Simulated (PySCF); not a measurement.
NMR shielding calculation of C3H8F3GeN

System: C3H8F3GeN.
Method: GIAO PBE0/pcSseg-1 NMR shielding, non-relativistic, gas phase (PySCF 2.14.0).

The geometry comes from this level: GFN2-xTB. It belongs to a series of runs on one base structure; here: PBE0/pcSseg-1; guess atom. Figures and captions count atoms from 1; the log counts them from 0 in places.

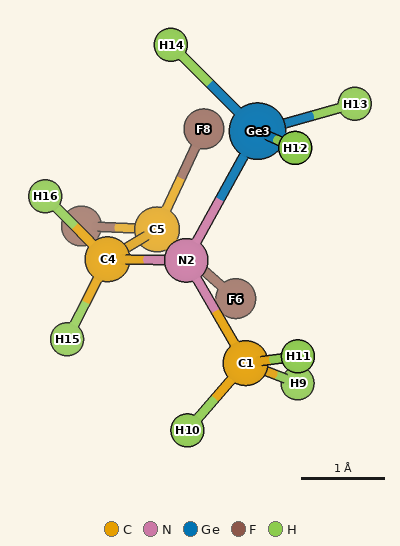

**Figure 1.** The structure (ball-and-stick view, seen at a tilt; atoms are numbered from 1 in the order of the input). Sticks mark near contacts. Bond lengths as drawn: C–C 1.53 Å, C–F 1.34 to 1.35 Å, C–H 1.09 to 1.10 Å, C–N 1.43 to 1.45 Å, Ge–H 1.49 to 1.50 Å and Ge–N 1.84 Å.

Input file
```
{"job": {"kind": "nmr", "xc": "PBE0", "basis": "pcSseg-1", "pop": false, "scf": {"guess": "atom"}}, "charge": 0, "multiplicity": 1}
C      0.383059     1.727959     0.160276
N      0.624093     0.351652    -0.230421
Ge     1.416401    -0.782943     0.977886
C     -0.354961    -0.197312    -1.118049
C     -1.569314    -0.774081    -0.397860
F     -2.234639     0.122889     0.339553
F     -2.456580    -1.313238    -1.245024
F     -1.198459    -1.756292     0.450321
H     -0.533218     1.863691     0.743351
H      0.325334     2.358808    -0.730468
H      1.226804     2.057457     0.765846
H      2.690794    -0.079907     1.322884
H      0.642740    -1.050304     2.235942
H      1.659909    -2.041102     0.214567
H     -0.712021     0.556321    -1.827450
H      0.082460    -1.034654    -1.672765
```

The first line tells a small driver script what to run in PySCF; the rest is the geometry in Å.

Hardware: 1 CPU thread, shared host.

Launched with:
```bash
OMP_NUM_THREADS=1 python <driver script> task.json out
```

Log
```
final grid: 135448 points
cycle   1  E = -2549.1221201400  dE =  2.138e+00  |g| = 1.196e+00  |ddm| = 3.661e+00
cycle   2  E = -2548.7660088312  dE =  3.561e-01  |g| = 1.710e+00  |ddm| = 2.677e+00
cycle   3  E = -2549.3926394118  dE = -6.266e-01  |g| = 2.494e-01  |ddm| = 2.115e+00
cycle   4  E = -2549.4043707272  dE = -1.173e-02  |g| = 8.137e-02  |ddm| = 2.285e-01
cycle   5  E = -2549.4054559910  dE = -1.085e-03  |g| = 1.921e-02  |ddm| = 6.204e-02
cycle   6  E = -2549.4055176172  dE = -6.163e-05  |g| = 6.459e-03  |ddm| = 1.718e-02
cycle   7  E = -2549.4055261638  dE = -8.547e-06  |g| = 1.029e-03  |ddm| = 5.404e-03
cycle   8  E = -2549.4055263679  dE = -2.041e-07  |g| = 3.131e-04  |ddm| = 1.209e-03
cycle   9  E = -2549.4055263833  dE = -1.537e-08  |g| = 1.036e-04  |ddm| = 2.765e-04
cycle  10  E = -2549.4055263844  dE = -1.180e-09  |g| = 2.988e-05  |ddm| = 8.701e-05
cycle  11  E = -2549.4055263846  dE = -1.555e-10  |g| = 1.067e-05  |ddm| = 2.816e-05
converged SCF energy = -2549.4055263846

GIAO shielding tensors (ppm)
atom      isotropic    diamagn.    paramagn.     s11        s22        s33       span
  0 C      143.842     245.531    -101.689    118.897    126.537    186.093     67.196
  1 N      257.024     329.124     -72.100    215.847    269.915    285.312     69.465
  2 Ge    1444.279    2757.413   -1313.134   1321.447   1368.368   1643.020    321.573
  3 C      126.751     247.377    -120.626    106.951    119.712    153.591     46.640
  4 C       50.265     245.330    -195.066     41.961     50.964     57.868     15.907
  5 F      261.926     475.694    -213.768    183.864    262.087    339.827    155.964
  6 F      256.556     470.110    -213.554    170.137    258.667    340.864    170.727
  7 F      252.818     477.106    -224.288    170.166    260.168    328.120    157.954
  8 H       28.554      30.509      -1.955     23.060     27.708     34.894     11.834
  9 H       29.088      29.618      -0.529     24.579     26.100     36.586     12.007
 10 H       29.013      30.170      -1.158     23.695     27.184     36.158     12.463
 11 H       27.504      29.909      -2.404     20.257     22.868     39.389     19.132
 12 H       26.921      29.840      -2.919     19.817     23.430     37.516     17.699
 13 H       27.458      30.095      -2.637     20.928     23.321     38.126     17.199
 14 H       28.597      30.075      -1.478     24.257     28.028     33.506      9.249
 15 H       28.278      30.252      -1.974     23.532     27.480     33.820     10.288
```

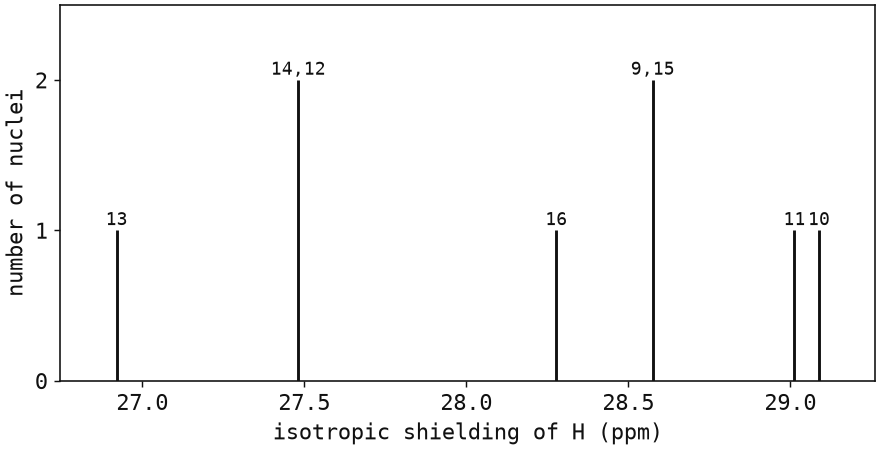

**Figure 2.** Isotropic shieldings of the hydrogen nuclei in this fixed geometry, labelled by atom number; shielding grows to the right, so chemical shift grows to the left. The least shielded is H13 (26.9 ppm), the most shielded H10 (29.1 ppm).

Summary

```csv
quantity,value
outcome,converged
total energy,−2549.405526 hartree
HOMO,−6.68 eV
LUMO,0.71 eV
dipole moment,1.60 D
"isotropic shielding, C",50.3 to 143.8 ppm
"isotropic shielding, N",257.0 ppm
"isotropic shielding, Ge",1444.3 ppm
"isotropic shielding, F",252.8 to 261.9 ppm
"isotropic shielding, H",26.9 to 29.1 ppm
wall time,33 s
peak memory,0.84 GiB
```

Notes

Settings chosen away from the usual ones: PBE0/pcSseg-1; guess atom. Spin–orbit coupling is left out, which matters for the heavy atoms.

Hardware used: one thread of Arm Neoverse V1. The machine was shared with other jobs.
